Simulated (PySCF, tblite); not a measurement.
**C₅H₇F₃SeSi: geometry, infrared bands and NMR shifts**

What infrared bands and NMR shifts should C₅H₇F₃SeSi (`CC#CC(F)(F)C[Se][SiH2]F`) show?

The runs use tblite 0.8.0 and PySCF 2.14.0, with density-fitted response routines of our own; the level of theory stands in each step. All values are computed, except where a source is named. Atoms count from 0, in the outputs and in this text.

## (1) The starting structure

17 atoms, charge 0, multiplicity 1; geometry from: force field or distance geometry start.

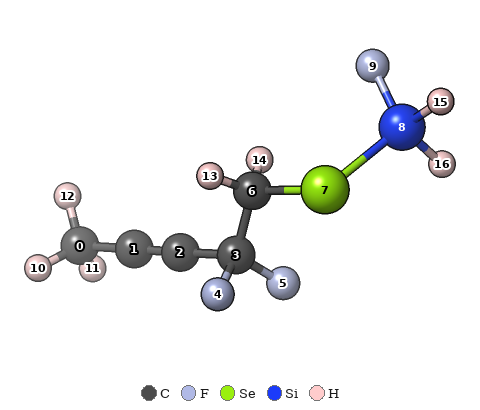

The starting geometry (carbon dark grey, fluorine light blue, selenium green, silicon blue, hydrogen pink), atoms numbered.

## (2) Relaxing the molecule with GFN2-xTB

What the job is given:

```
{"job": {"kind": "relax", "xc": "GFN2-xTB", "basis": "xTB"}, "charge": 0, "multiplicity": 1}
C     -3.915700     0.835600    -0.506300
C     -2.664000     0.203700    -0.140100
C     -1.610600    -0.342900     0.165600
C     -0.331000    -0.970900     0.515800
F     -0.611200    -1.614900     1.744700
F     -0.023000    -1.918000    -0.413700
C      0.748800     0.078400     0.713800
Se     2.475000    -0.658700     1.196800
Si     4.098300    -0.138500    -0.315300
F      3.821700     1.374000    -1.024700
H     -4.690900     0.774900     0.286500
H     -4.275000     0.334500    -1.449400
H     -3.775700     1.919900    -0.774500
H      0.365200     0.729400     1.548000
H      0.836800     0.654700    -0.209100
H      5.425700    -0.075900     0.310200
H      4.118700    -1.173300    -1.359300
```

Run with:

```sh
OMP_NUM_THREADS=1 python probes_run.py task.json out
```

One launch serves the whole session: the jobs run in the order shown.

Log:

```text
step      E/eV     max force
  0    -908.53788    2.620
  1    -908.61320    6.650
  2    -908.82778    0.834
  3    -908.86276    0.581
  4    -908.88676    0.336
  5    -908.89999    0.311
  6    -908.91723    0.389
  7    -908.93126    0.319
  8    -908.94333    0.259
  9    -908.95367    0.261
 10    -908.96371    0.222
 11    -908.97311    0.228
 12    -908.98074    0.201
 13    -908.98721    0.202
 14    -908.99497    0.234
 15    -909.00465    0.234
 16    -909.01378    0.237
 17    -909.02003    0.200
 18    -909.02417    0.139
 19    -909.02813    0.151
 20    -909.03233    0.175
 21    -909.03586    0.168
 22    -909.03857    0.113
 23    -909.04098    0.124
 24    -909.04354    0.116
 25    -909.04637    0.180
 26    -909.04912    0.182
 27    -909.05145    0.117
 28    -909.05348    0.111
 29    -909.05534    0.104
 30    -909.05680    0.093
 31    -909.05780    0.072
 32    -909.05849    0.067
 33    -909.05905    0.059
 34    -909.05953    0.062
 35    -909.05997    0.079
 36    -909.06037    0.072
 37    -909.06079    0.064
 38    -909.06126    0.077
 39    -909.06175    0.059
 40    -909.06220    0.071
 41    -909.06260    0.067
 42    -909.06294    0.044
 43    -909.06324    0.038
 44    -909.06348    0.042
 45    -909.06371    0.041
 46    -909.06397    0.046
 47    -909.06431    0.057
 48    -909.06474    0.066
 49    -909.06533    0.079
 50    -909.06616    0.085
 51    -909.06730    0.100
 52    -909.06875    0.129
 53    -909.07053    0.143
 54    -909.07304    0.144
 55    -909.07723    0.250
 56    -909.08306    0.368
 57    -909.08934    0.349
 58    -909.08387    0.335
 59    -909.09766    0.193
 60    -909.10057    0.151
 61    -909.10422    0.141
 62    -909.10803    0.119
 63    -909.11034    0.098
 64    -909.11158    0.067
 65    -909.11231    0.060
 66    -909.11289    0.051
 67    -909.11335    0.058
 68    -909.11389    0.061
 69    -909.11455    0.065
 70    -909.11534    0.078
 71    -909.11632    0.082
 72    -909.11762    0.113
 73    -909.11917    0.109
 74    -909.12044    0.061
 75    -909.12116    0.059
 76    -909.12166    0.064
 77    -909.12230    0.068
 78    -909.12329    0.084
 79    -909.12470    0.075
 80    -909.12611    0.097
 81    -909.12710    0.071
 82    -909.12785    0.077
 83    -909.12855    0.071
 84    -909.12924    0.057
 85    -909.12989    0.061
 86    -909.13053    0.071
 87    -909.13127    0.068
 88    -909.13219    0.084
 89    -909.13299    0.071
 90    -909.13339    0.044
 91    -909.13358    0.037
 92    -909.13373    0.037
 93    -909.13395    0.041
 94    -909.13426    0.049
 95    -909.13460    0.047
 96    -909.13487    0.045
 97    -909.13507    0.047
 98    -909.13527    0.041
 99    -909.13553    0.052
100    -909.13578    0.047
101    -909.13594    0.027
102    -909.13604    0.026
103    -909.13614    0.038
104    -909.13625    0.076
105    -909.13642    0.057
106    -909.13658    0.049
107    -909.13668    0.014
108    -909.13670    0.012
109    -909.13674    0.013
110    -909.13676    0.012
111    -909.13679    0.009
```

Step by step: (not every step is listed)

```tsv
step	energy from step 0 (eV)	largest force (eV/Å)
0	0.0000	2.6200
1	-0.0753	6.6496
2	-0.2899	0.8336
3	-0.3249	0.5807
4	-0.3489	0.3356
5	-0.3621	0.3110
6	-0.3794	0.3888
7	-0.3934	0.3192
8	-0.4054	0.2593
17	-0.4822	0.1998
26	-0.5112	0.1819
35	-0.5221	0.0786
44	-0.5256	0.0424
53	-0.5326	0.1430
62	-0.5702	0.1186
71	-0.5784	0.0817
80	-0.5882	0.0971
89	-0.5951	0.0707
98	-0.5974	0.0413
106	-0.5987	0.0487
107	-0.5988	0.0145
108	-0.5988	0.0124
109	-0.5989	0.0135
110	-0.5989	0.0120
111	-0.5989	0.0093
```

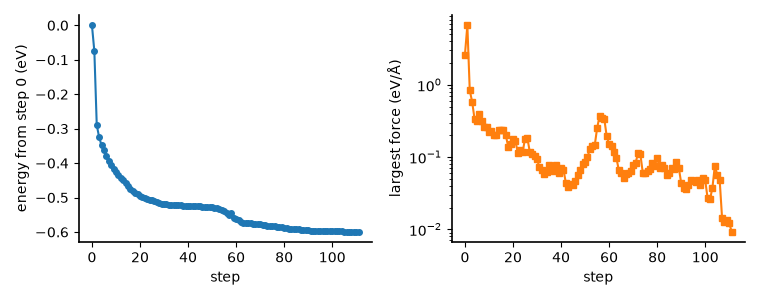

Energy and largest force along the relaxation.

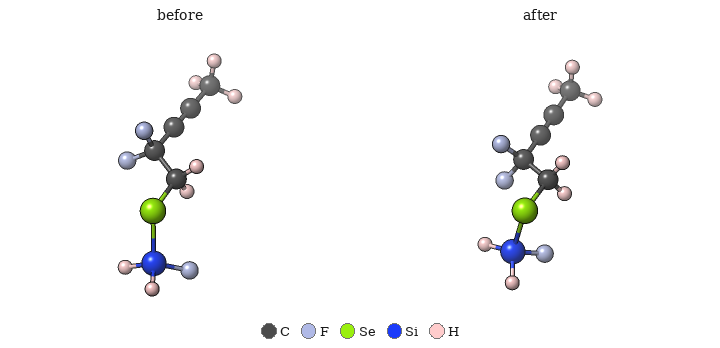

Before and after, at one scale.

Close pairs (by a distance rule), those that changed most:

```tsv
bond	before (Å)	after (Å)	change (Å)
Si8–F9	1.693	1.610	-0.083
C3–F4	1.415	1.366	-0.049
C0–H11	1.127	1.089	-0.038
C0–H12	1.126	1.089	-0.037
C6–Se7	1.938	1.974	+0.036
C6–H13	1.126	1.090	-0.035
C1–C2	1.226	1.200	-0.026
C0–H10	1.110	1.089	-0.021
```

The end geometry stands in the next job.

## (3) Infrared spectrum with GFN2-xTB

What the job is given:

```
{"job": {"kind": "ir", "xc": "GFN2-xTB", "basis": "xTB"}, "charge": 0, "multiplicity": 1}
C     -3.755486     0.716360    -0.628218
C     -2.458424     0.210913    -0.260642
C     -1.374429    -0.192900     0.057029
C     -0.071376    -0.720620     0.426886
F     -0.204975    -1.782286     1.276218
F      0.558637    -1.243114    -0.674628
C      0.805204     0.343294     1.066086
Se     2.534767    -0.397995     1.663364
Si     3.597035    -0.438842    -0.348291
F      3.121826     0.891809    -1.120149
H     -4.450184     0.575855     0.198727
H     -4.125592     0.178969    -1.500144
H     -3.689384     1.777740    -0.863443
H      0.301912     0.732930     1.951331
H      0.985542     1.147904     0.353203
H      5.011876    -0.261652    -0.086000
H      3.206053    -1.526336    -1.222315
```

Log:

```text
mode    cm-1     km/mol
  1      14.6      0.06
  2      21.4      2.33
  3      29.4      0.43
  4      63.5      1.76
  5      83.4      5.76
  6     119.7      4.96
  7     123.2      0.99
  8     141.3      7.09
  9     189.6      7.05
 10     259.0      0.96
 11     281.4      0.86
 12     319.7      0.86
 13     338.3      2.42
 14     375.2     45.68
 15     416.2     11.73
 16     497.6     59.77
 17     503.5      8.91
 18     527.4     22.50
 19     550.3     42.51
 20     612.2      1.80
 21     691.3    279.11
 22     730.4     30.96
 23     745.3    329.27
 24     805.4     17.11
 25     810.9    177.73
 26     940.0    177.55
 27     958.4    129.01
 28    1016.3      6.06
 29    1017.3     21.36
 30    1103.9     83.51
 31    1133.6     35.17
 32    1177.1     11.99
 33    1252.4     10.52
 34    1382.2      6.73
 35    1398.4      4.76
 36    1437.1      9.61
 37    1438.2      9.48
 38    2365.8    252.35
 39    2376.1    159.26
 40    2397.5    114.96
 41    2989.1      3.24
 42    2994.8      4.66
 43    3015.6     10.69
 44    3016.9      8.56
 45    3020.9     10.35
```

The strongest bands and the atoms that carry them (share of the mass-weighted mode):

```tsv
cm⁻¹	km/mol	atoms
691	279.1	H16 50 %, H15 41 %
745	329.3	H16 49 %, H15 45 %
811	177.7	F9 59 %, Si8 40 %
940	177.6	C3 47 %, H13 17 %, H14 13 %, F5 12 %
958	129.0	C3 40 %, C0 18 %
2366	252.3	H15 92 %
2376	159.3	H16 93 %
2398	115.0	C1 51 %, C2 48 %
```

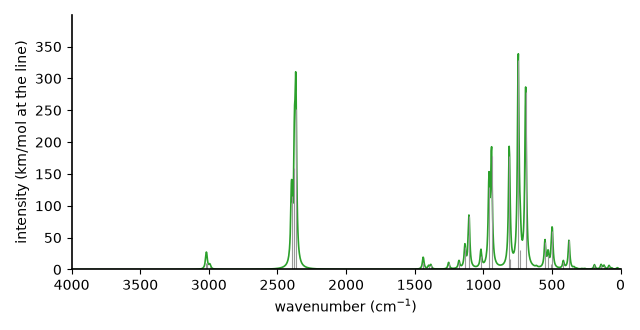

The infrared spectrum from these modes, unscaled. Lines are broadened to a width of 14 cm⁻¹ (Lorentzian).

## (4) Shielding tensors: PBE0/pcSseg-1

The job, as its differences from that of step 3:

```diff
@@ -1,2 +1,2 @@
-{"job": {"kind": "ir", "xc": "GFN2-xTB", "basis": "xTB"}, "charge": 0, "multiplicity": 1}
+{"job": {"kind": "nmr", "xc": "PBE0", "basis": "pcSseg-1"}, "charge": 0, "multiplicity": 1}
 C     -3.755486     0.716360    -0.628218
```

Method: GIAO PBE0/pcSseg-1 NMR shielding, non-relativistic, gas phase.

Log:

```text
coarse grid: 72848 points
cycle   1  E = -3183.9447533801  dE =  2.847e-01  |g| = 1.112e+00  |ddm| = 4.299e+00
cycle   2  E = -3183.8069920235  dE =  1.378e-01  |g| = 1.397e+00  |ddm| = 1.843e+00
cycle   3  E = -3184.0889806096  dE = -2.820e-01  |g| = 2.364e-01  |ddm| = 1.217e+00
cycle   4  E = -3184.0949398279  dE = -5.959e-03  |g| = 1.250e-01  |ddm| = 2.436e-01
cycle   5  E = -3184.0983448120  dE = -3.405e-03  |g| = 3.879e-02  |ddm| = 1.134e-01
cycle   6  E = -3184.0986656244  dE = -3.208e-04  |g| = 5.911e-03  |ddm| = 3.188e-02
cycle   7  E = -3184.0986732644  dE = -7.640e-06  |g| = 1.612e-03  |ddm| = 7.274e-03
final grid: 153456 points
cycle   8  E = -3184.0986472172  dE =  3.302e-07  |g| = 2.084e-03  |ddm| = 4.846e-03
cycle   9  E = -3184.0986463464  dE =  8.707e-07  |g| = 2.881e-03  |ddm| = 4.409e-03
cycle  10  E = -3184.0986481721  dE = -1.826e-06  |g| = 1.708e-04  |ddm| = 2.558e-03
cycle  11  E = -3184.0986481762  dE = -4.189e-09  |g| = 3.852e-05  |ddm| = 1.815e-04
cycle  12  E = -3184.0986481765  dE = -2.356e-10  |g| = 9.472e-06  |ddm| = 3.797e-05
converged SCF energy = -3184.0986481765

GIAO shielding tensors (ppm)
atom      isotropic    diamagn.    paramagn.     s11        s22        s33       span
  0 C      182.635     254.230     -71.595    174.897    175.161    197.848     22.952
  1 C       91.371     267.743    -176.372     13.442     15.118    245.553    232.112
  2 C      108.530     255.208    -146.678     20.675     20.957    283.957    263.282
  3 C       69.239     243.034    -173.796     51.379     68.065     88.272     36.893
  4 F      269.884     477.169    -207.285    156.700    313.922    339.031    182.331
  5 F      271.604     478.401    -206.797    160.305    311.808    342.700    182.395
  6 C      146.027     252.807    -106.780    117.582    143.438    177.061     59.480
  7 Se    1925.469    3000.655   -1075.186   1671.271   1740.317   2364.820    693.549
  8 Si     331.298     877.614    -546.316    281.570    328.675    383.650    102.080
  9 F      388.263     473.660     -85.397    332.523    400.718    431.548     99.025
 10 H       29.586      27.100       2.485     24.292     27.810     36.655     12.363
 11 H       29.562      27.881       1.680     24.280     27.719     36.687     12.407
 12 H       29.615      30.028      -0.413     24.302     28.058     36.485     12.183
 13 H       28.844      31.265      -2.421     22.016     28.789     35.728     13.712
 14 H       28.163      32.654      -4.491     21.887     28.574     34.029     12.142
 15 H       25.902      26.241      -0.338     22.016     23.102     32.589     10.573
 16 H       25.685      28.934      -3.248     22.021     23.963     31.073      9.052
```

Wall time 75 s (1 thread of Arm Neoverse V1, shared host); peak memory 1.1 GiB.

The references, computed at this level on geometries of the same kind, shield at (ppm): 1H TMS 31.72, 13C TMS 186.9, 29Si TMS 349.2, 19F CFCl3 170.9, 77Se Me2Se 1758. Their shielding less the atom's gives the shift. The references are single molecules in the gas phase, so shifts against H2O, NH3, PH3, H3PO4 or CFCl3 are not on the usual liquid scales and can be off by tens of ppm. Atoms listed in one row are averaged.

```tsv
atoms	environment	σ (ppm)	δ (ppm)
C3	propargylic fully substituted sp3 carbon bonded to 2 F	69.2	117.7
C1	alkyne carbon	91.4	95.6
C2	alkyne carbon	108.5	78.4
C6	sp3 CH2 bonded to Se	146.0	40.9
C0	propargylic methyl carbon	182.6	4.3
H15, H16	hydrogen on a silicon bonded to F, Se	25.79	5.92
H13, H14	hydrogen on an sp3 CH2 bonded to Se	28.50	3.21
H10, H11, H12	hydrogen on a propargylic methyl carbon	29.59	2.13
F4, F5	fluorine of a CF2 group	270.7	-99.8
F9	fluorine bonded to Si	388.3	-217.3
Se7	selenium bonded to C, Si	1925	-167
Si8	silicon bonded to F, Se, 2 H	331.3	17.9
```

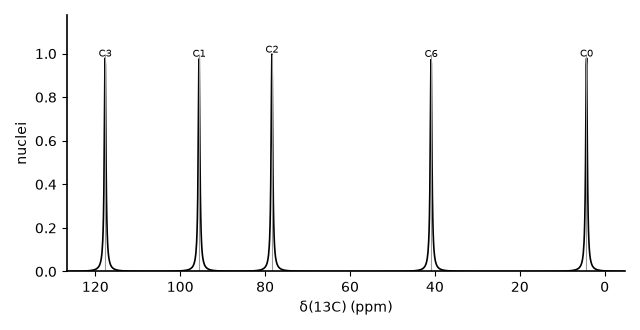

13C lines at the computed shifts, without couplings. Lines are broadened to a width of 0.45 ppm (Lorentzian).

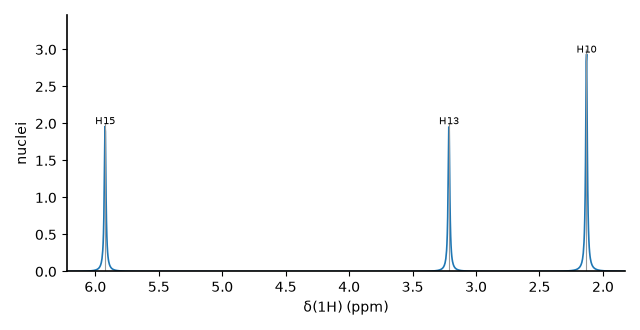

1H lines at the computed shifts, without couplings. Lines are broadened to a width of 0.02 ppm (Lorentzian).

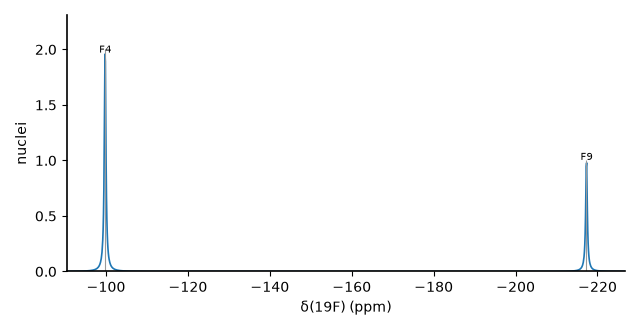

19F lines at the computed shifts, without couplings. Lines are broadened to a width of 0.47 ppm (Lorentzian).

The run also stored atomic charges by several schemes (e):

```tsv
atoms	Mulliken	IAO	Hirshfeld	ESP fit
C0	-0.18	-0.44	-0.09	-0.57
C1	-0.18	0.02	-0.01	0.32
C2	0.02	-0.12	-0.09	-0.60
C3	0.43	0.56	0.18	1.00
F4, F5	-0.29	-0.30	-0.09	-0.29
C6	-0.31	-0.39	-0.10	-0.60
Se7	-0.34	-0.10	-0.05	-0.17
Si8	0.93	0.96	0.37	0.44
F9	-0.43	-0.54	-0.20	-0.26
```

Hirshfeld charges:

C0 -0.09; C1 -0.01; C2 -0.09; C3 0.18; F4 -0.10; F5 -0.09; C6 -0.10; Se7 -0.05; Si8 0.37; F9 -0.20; H10 0.07; H11 0.07; H12 0.07; H13 0.06; H14 0.05; H15 -0.07; H16 -0.07

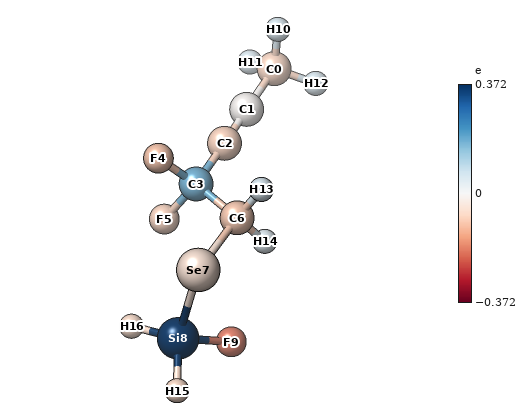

Hirshfeld charges, as colours on the atoms.

Mayer bond orders: C0–C1 1.23, C1–C2 2.39, C2–C3 1.00, C3–F4 0.92, C3–F5 0.90, C3–C6 0.98, C6–Se7 1.04, Se7–Si8 0.96, Si8–F9 0.90.

The fields below are evaluated on a grid from the run's orbitals.

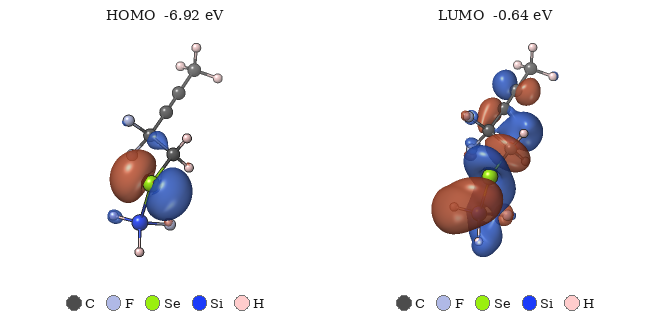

PBE0/pcSseg-1 orbitals near the gap, drawn at the value that encloses 70 % of each; the two colours are the two signs.

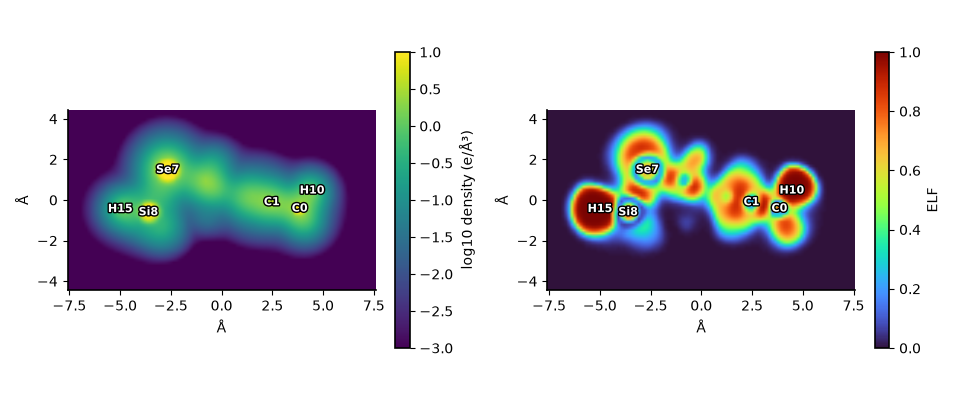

Density (left) and ELF (right) in a plane through or near 6 of the atoms.

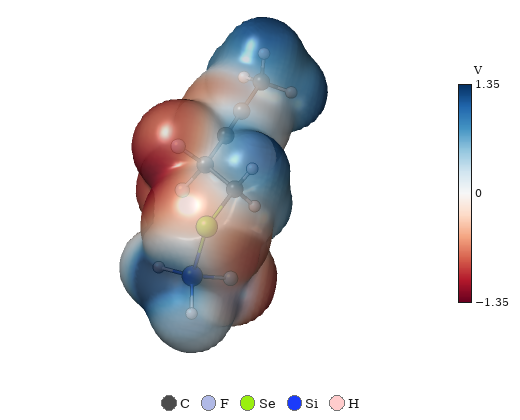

The potential that a unit positive charge feels on the 0.002 e/bohr³ surface, from -1.05 V near F4 to 1.35 V near H15.

## (5) Results

| quantity | value |
| --- | --- |
| strongest single infrared mode (GFN2-xTB) | 745 cm⁻¹, 329 km/mol |
| zero-point energy (GFN2-xTB) | 65.3 kcal/mol |
| 13C shifts against TMS (PBE0/pcSseg-1) | 117.7, 95.6, 78.4, 40.9, 4.3 ppm |
| 1H shifts against TMS (PBE0/pcSseg-1, means over atoms taken as alike) | 5.92, 3.21, 2.13 ppm |
| 19F shifts against CFCl3 (PBE0/pcSseg-1, means over atoms taken as alike) | -99.8, -217.3 ppm |
| 77Se shifts against Me2Se (PBE0/pcSseg-1) | -167 ppm |
| 29Si shifts against TMS (PBE0/pcSseg-1) | 17.9 ppm |
| surface potential, least and greatest | -1.05 V and 1.35 V |

Over 111 steps the energy fell by 0.599 eV; of the close pairs, Si8–F9 changed most, 1.693 to 1.610 Å. No mode is imaginary among the 45: a minimum at this level. The strongest single mode, at 745 cm⁻¹, moves mainly H16 and H15. GFN2-xTB is a fitted tight-binding method: band positions and strengths are rough. Its intensities can rank the bands wrongly. At PBE0/pcSseg-1: The widest tensor belongs to Se7: span 694 ppm, with a paramagnetic part of -1075 ppm. By nearest atom (PBE0/pcSseg-1), the HOMO sits on Se7 81 % and the LUMO on Se7 27 %; C6 14 %. Spin-orbit coupling is left out, which matters for shieldings and couplings at and beside the heavy atoms.
